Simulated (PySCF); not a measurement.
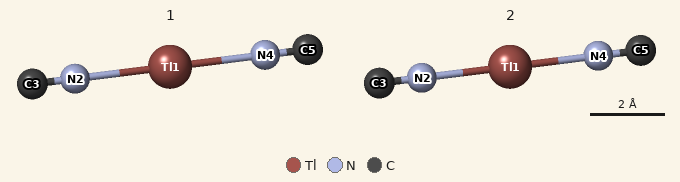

Two geometries of TlC2N2 (charge −1), drawn at one scale. One is the start of a relaxation, the other its converged end. The picture is a ball-and-stick view, seen at a tilt.

Computed with PySCF 2.14.0, RKS r2SCAN, Tl def2-SVP with ECP60, N def2-SVP, C def2-SVP; non-relativistic Hamiltonian with scalar-relativistic core potentials; density fitting. (symmetry kept (D∞h))

Which one is relaxed?

Structure 1 is the relaxed one. The largest moves after the best rigid fit, 0.19 Å, are those of C3 and C5. By element the largest moves are C 0.19 Å, N 0.19 Å. Tl stays in place. Among the contacts that change: Tl1–N2 2.455 → 2.646 Å. Over 5 geometry steps the energy falls by 4.85 kcal/mol. The largest force component goes from 0.77 to 0.00012 eV/Å.

Limits of the set-up: the basis has no diffuse functions, which an anion needs.

Time and hardware: the PySCF run behind this (5 atoms in its input) needed 13 s of wall time on 2 threads of Arm Neoverse V1. The host was shared with other jobs.
